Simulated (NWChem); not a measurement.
# C2H6Zn: energy and gradient calculation

The run: energy and gradient calculation of C2H6Zn. Method and program: SVWN5/pcseg-1, RKS (NWChem 7.3.0).

The geometry comes from this level: PBE0-D4/def2-TZVP.

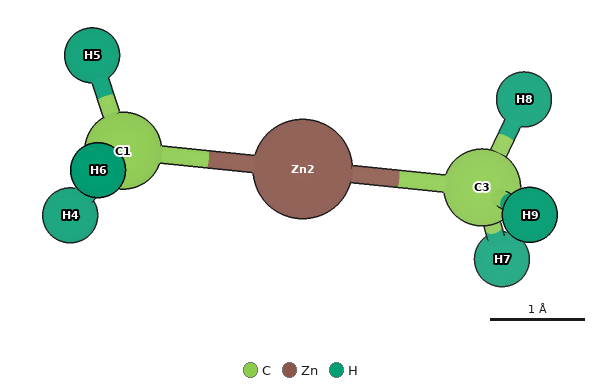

**Figure 1.** The structure (ball-and-stick view, seen at a tilt; atoms are numbered from 1 in the order of the input). Sticks mark near contacts. Bond lengths as drawn: C–H 1.09 Å and C–Zn 1.94 Å.

Results in brief:

| quantity | value |
| --- | --- |
| outcome | converged |
| total energy | −1855.351652 hartree |
| basis functions | 89 |
| largest force | 0.834 eV/Å |
| HOMO | −6.12 eV |
| LUMO | −0.29 eV |
| dipole moment | 0.00 D |
| hardware | 1 thread of Intel Xeon (Sapphire Rapids), 16 GiB of memory available, shared host |
| wall time | 26 s |
| peak memory | 0.15 GiB |

Input file:
```python
from ase import Atoms
from ase.calculators.nwchem import NWChem

system = Atoms('CZnCHHHHHH', positions=[
    [-0.934300, 1.300600, -1.087000],
    [0.010100, -0.005000, -0.002000],
    [0.954000, -1.310800, 1.083200],
    [-1.806900, 0.853700, -1.571000],
    [-0.287700, 1.703200, -1.871400],
    [-1.283400, 2.139700, -0.479300],
    [0.467300, -2.288700, 1.035600],
    [1.985500, -1.434900, 0.742600],
    [0.983900, -1.004000, 2.132200],
])

calc = NWChem(
    label='c2h6zn',
    theory='dft',
    memory='2200 mb',
    basis='pcseg-1',
    basispar='spherical bse',
    dft={'xc': 'slater vwn_5', 'mult': '1', 'grid': 'xfine', 'convergence': 'energy 1e-08', 'iterations': '100', 'mulliken': None},
)
system.calc = calc

forces = system.get_forces()
print(f"energy = {system.get_potential_energy():.6f} eV")
print("forces (eV/A):")
for s, f in zip(system.symbols, forces):
    print(f"{s:2s} {f[0]:10.5f} {f[1]:10.5f} {f[2]:10.5f}")
print("dipole (e A):", system.get_dipole_moment().round(4))
```

File c2h6zn.nwi:
```
title "c2h6zn"

permanent_dir c2h6zn

scratch_dir c2h6zn

start c2h6zn

geometry units angstrom nocenter noautosym noautoz
  C  -9.3430000000000002e-01 1.3006000000000000e+00 -1.0870000000000000e+00
  Zn 1.0100000000000000e-02 -5.0000000000000001e-03 -2.0000000000000000e-03
  C  9.5399999999999996e-01 -1.3108000000000000e+00 1.0831999999999999e+00
  H  -1.8069000000000000e+00 8.5370000000000001e-01 -1.5710000000000000e+00
  H  -2.8770000000000001e-01 1.7032000000000000e+00 -1.8714000000000000e+00
  H  -1.2834000000000001e+00 2.1396999999999999e+00 -4.7930000000000000e-01
  H  4.6729999999999999e-01 -2.2887000000000000e+00 1.0356000000000001e+00
  H  1.9855000000000000e+00 -1.4349000000000001e+00 7.4260000000000004e-01
  H  9.8390000000000000e-01 -1.0040000000000000e+00 2.1322000000000001e+00
end

memory 2200 mb

basis spherical bse noprint
   * library pcseg-1
end

dft
  xc slater vwn_5
  mult 1
  grid xfine
  convergence energy 1e-08
  iterations 100
  mulliken
end

task dft gradient
```

Run as:
```bash
export ASE_NWCHEM_COMMAND="nwchem PREFIX.nwi > PREFIX.nwo"
python run.py
```

What the program printed:
```
energy = -50486.690009 eV
forces (eV/A):
C     0.40649   -0.56153    0.46336
Zn   -0.00051   -0.00026    0.00031
C    -0.40474    0.55973   -0.46537
H    -0.37852   -0.23618   -0.19669
H     0.31882    0.15385   -0.33383
H    -0.13863    0.35646    0.30596
H    -0.24590   -0.41791   -0.04751
H     0.45159   -0.02597   -0.18214
H    -0.00859    0.17180    0.45591
dipole (e A): [ 0.  0. -0.]
```

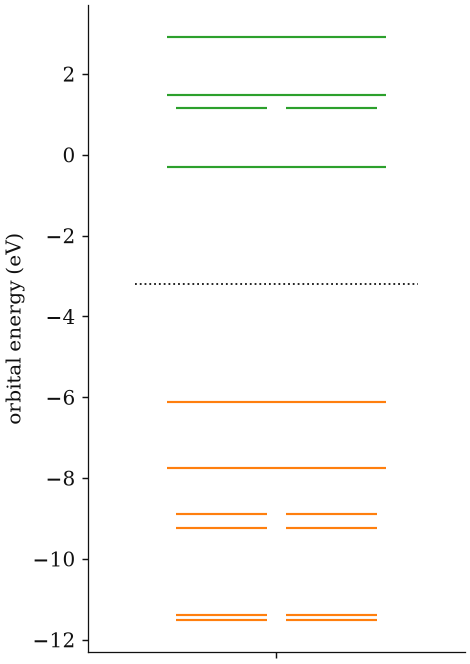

**Figure 2.** Orbital energies near the frontier; the dotted line parts filled from empty levels, and levels within 0.02 eV of each other stand side by side. Highest filled −6.12 eV, lowest empty −0.29 eV, 5.83 eV apart.
